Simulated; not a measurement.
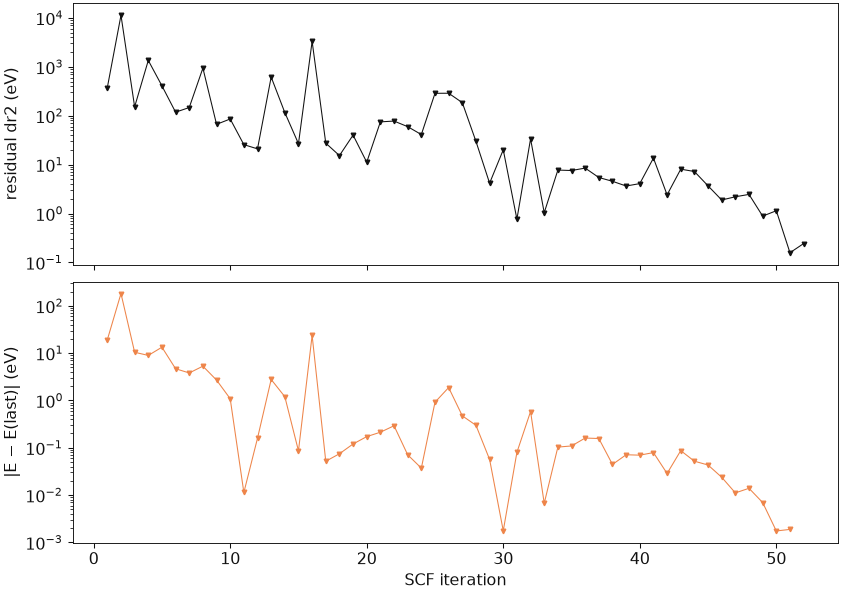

Plot: SCF iterations of a calculation: density residual dr2, distance of the Harris–Foulkes energy from its last value. The run: TmIn5Se9 (defect cell, 15 atoms in the cell), by the program, DFT, LDA, PAW, plane waves, scalar-relativistic; cutoff 420 eV, 3×3×1 k-mesh, Gaussian smearing of 0.01 eV, collinear spins. Setting under test: whole orbital fillings typed (Tm13 7 up 5 down), symmetry off, no search for lower states. dr2 is the charge part; the magnetisation has a residual of its own.

It did not finish: the time limit cut it off after 52 iterations. The residual first shoots up to about 1.1 × 10⁴ at step 2. It then comes down slowly and unevenly, and has reached only 0.24 when the run stops. The program keeps the magnetisation out of the quasi-Newton mixer until iteration 15 and then restarts the mixer with it. The residual starts near 400 and ends near 0.2 eV.

The run behind this (15 atoms in its input) was stopped at its time limit after 77 s of wall time on 4 threads of Arm Neoverse V1, with a peak memory of 1.5 GiB. The host was shared, and the program was a development build.
